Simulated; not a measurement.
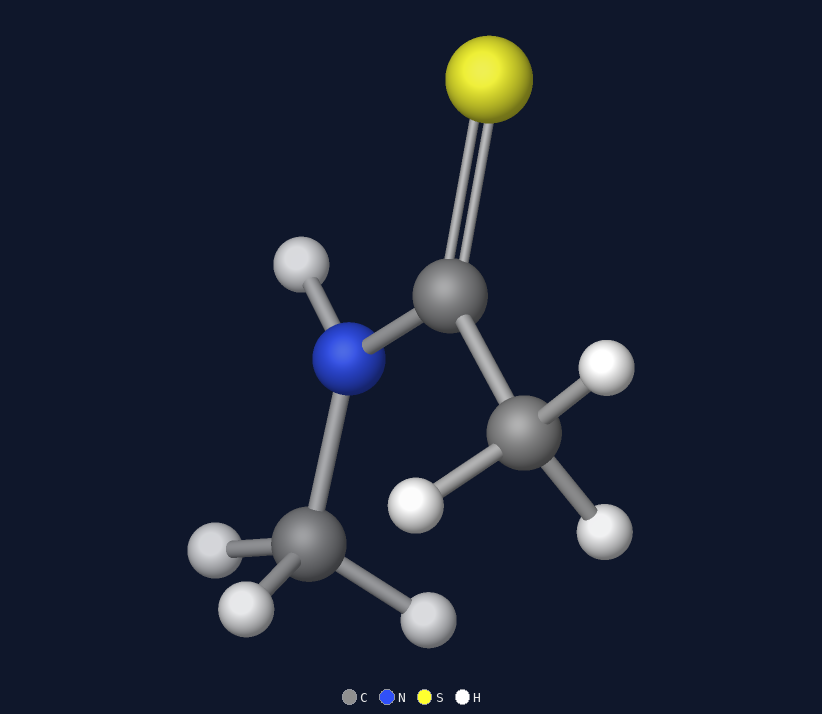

The geometry was computed by an optimisation with PBE0-D4/def2-TZVP. No frequency run is at hand to confirm it as a minimum. Properties computed with RKS r2SCAN-D4/def2-TZVPP.

Predict the main results.

The species is C3H7NS (`CNC(C)=S`).
- dipole moment: 5.03 D
- HOMO energy (Kohn–Sham orbital): −4.93 eV
- LUMO energy (Kohn–Sham orbital): −1.42 eV
- HOMO–LUMO gap: 3.50 eV
- dispersion correction: −6.3 kJ/mol

Time and hardware: the r2SCAN-D4/def2-TZVPP single point behind this (12 atoms in its input) needed 6 s of wall time on 4 threads of Arm Neoverse V1. The host was shared, so the time is rough. The program was a development build.
